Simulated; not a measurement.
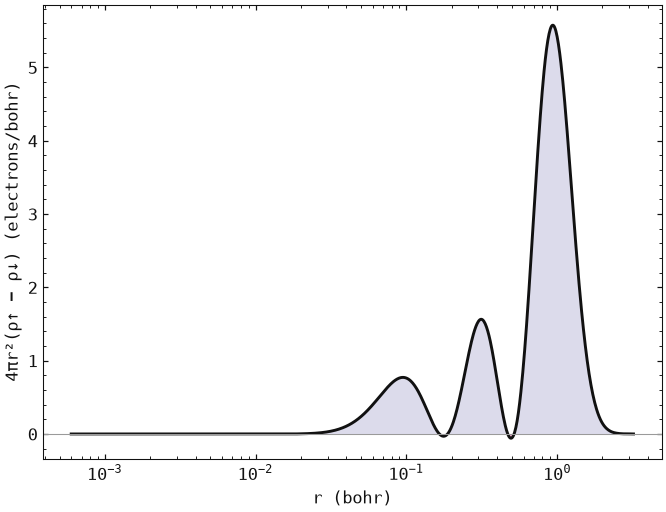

Po¹²⁺ (Z = 84, 72 electrons) in the configuration [Xe] 4f14 5d4 (high spin). Level of theory: scalar-relativistic Kohn-Sham, PBE, spin-polarised, spherical densities, finite nucleus. Computed with the in-house radial solver.

```
Z 84
configuration [Xe] 4f14 5d4
relativity scalar-relativistic
functional pbe,pbe
spin polarised
nucleus finite rms 5.5628 fm
c 137.035999084
```

The plot shows the radial spin density.

Question: Read the plot.

Answer: The curve integrates to 4 unpaired electrons, held by 5d (+4). Its largest value, 5.58 electrons/bohr, lies near r = 0.94 bohr. Regions of the opposite sign hold 0.0023 electrons in all, from the polarisation of filled shells.

Cost: the run behind this needed 0.25 s of wall time on one thread (processor not recorded).
